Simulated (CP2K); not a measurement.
# Trimethylamine: bond lengths and angles

Trimethylamine (C₃H₉N), its geometry optimised with PBE in CP2K. Hydrogen atoms carry no label.

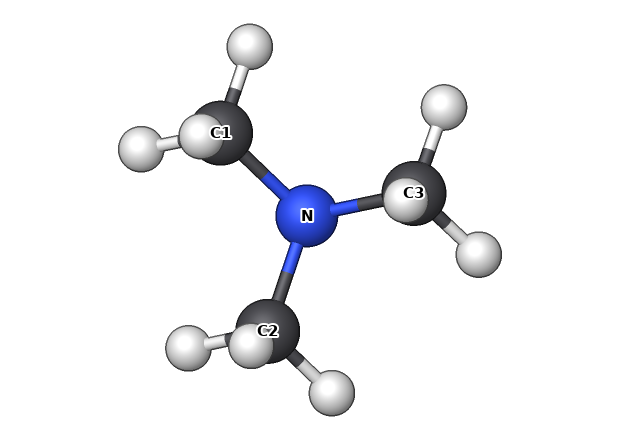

The atoms other than hydrogen don't lie in one plane. All three bonds without hydrogen measure 1.462 Å.

```
bond  length (Å)
C1–N       1.461
N–C2       1.462
N–C3       1.462
```

| angle | degrees |
| --- | --- |
| C1–N–C2 | 110.4 |
| C1–N–C3 | 110.5 |
| C2–N–C3 | 110.4 |

The run (CP2K, relaxation, PBE, C3H9N, 13 atoms, basis TZV2P-MOLOPT) took 37 s on 4 threads of Arm Neoverse V1, shared host.
